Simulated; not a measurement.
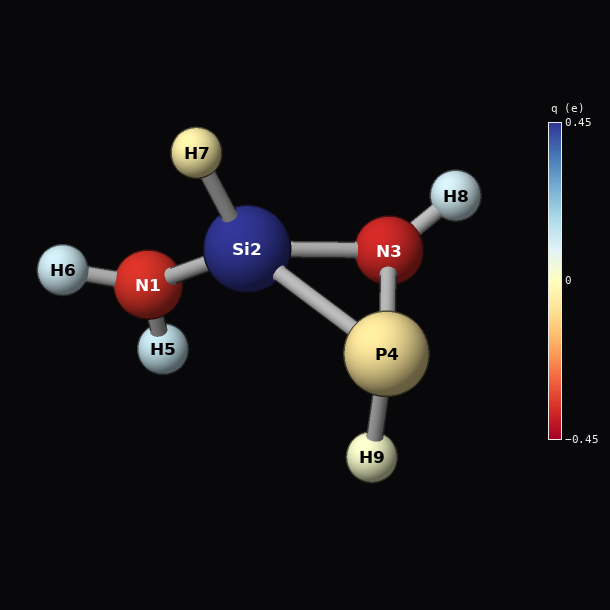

Atoms are coloured by their Mulliken charges. The geometry was computed by an optimisation with PBE0-D4/def2-TZVP. Method: RKS ωB97M-V/def2-TZVPP.

Give the Mulliken charges atom by atom.

```json
{"atom": "N1", "value (e)": "−0.35"}
{"atom": "Si2", "value (e)": "0.45"}
{"atom": "N3", "value (e)": "−0.37"}
{"atom": "P4", "value (e)": "−0.06"}
{"atom": "H5", "value (e)": "0.13"}
{"atom": "H6", "value (e)": "0.12"}
{"atom": "H7", "value (e)": "−0.04"}
{"atom": "H8", "value (e)": "0.11"}
{"atom": "H9", "value (e)": "0.02"}
```

Mulliken values depend strongly on the basis set and can even reverse the polarity of a bond.

Run time: the wB97M-V/def2-TZVPP single point behind this (9 atoms in its input) needed 15 s of wall time on 2 threads of Arm Neoverse V1. The host was shared with other jobs. The program was a development build.
